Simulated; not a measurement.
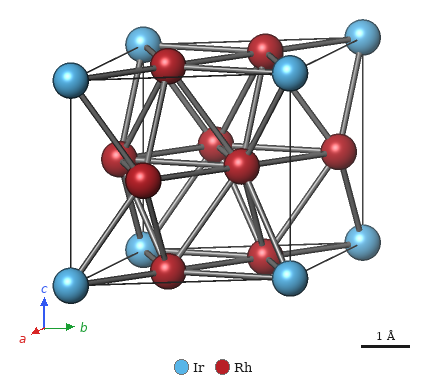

Drawn in the ball-and-stick manner and seen slightly off an axis. One conventional unit cell is outlined, and atoms on its boundary appear in each equivalent place.

IrRh5, space group P-62m (No. 189), a = 4.722 Å, b = 4.722 Å, c = 4.401 Å, α = 90.00°, β = 90.00°, γ = 120.00°. The structure was taken from a structure type filled with these elements by a generator (whether the compound takes this form wasn't checked). Earlier steps of the study, as a rule a relaxation of our own, may have changed the cell and positions, so they can lie some per cent off the listed ones. An electronic-structure calculation with the program was run on it.

This one geometry was computed with an electronic-structure code (DFT, plane waves, PAW) at four levels of theory: PBE with spin-orbit coupling, LDA, PBE and r2SCAN.

> Which level gives the highest pressure at this volume, and what does that say about its equilibrium volume?

Highest: PBE with spin-orbit coupling (0.4 GPa) and PBE (0.0 GPa), which points to the largest equilibrium volume. Lowest, with the smallest volume: LDA (-16.4 GPa). Levels within 0.5 GPa of each other can't be told apart.

> How does the band gap change with the level of theory?

All levels give a metal.

> Collect the results in a table.

| level | cutoff (eV) | k-mesh of the run's cell | gap (eV) | pressure (GPa) |
| --- | --- | --- | --- | --- |
| PBE with spin-orbit coupling | 420 | 12×12×8 | metal | 0.4 |
| LDA | 420 | 12×12×8 | metal | -16.4 |
| PBE | 420 | 12×12×8 | metal | 0.0 |
| r2SCAN | 500 | 12×12×8 | metal | -6.5 |

Gaps are taken on the k-mesh, the band path or extra points of each run.

Wall-clock times with 6 atoms in the input: LDA single point, 29 s; PBE single point, 32 s; r2SCAN single point, 44 s; PBE single point with spin-orbit coupling, 83 s. They ran on 4 threads of Intel Xeon Gold 6455B (Sapphire Rapids). Launch command: `dft run input.yaml --threads 4 --pin off --max-ram 8192MiB --backend cpu --events-out ev --progress --plain --runs-dir out`. This isn't a like-for-like benchmark. The hosts were shared, so the times are rough. The program was a development build.
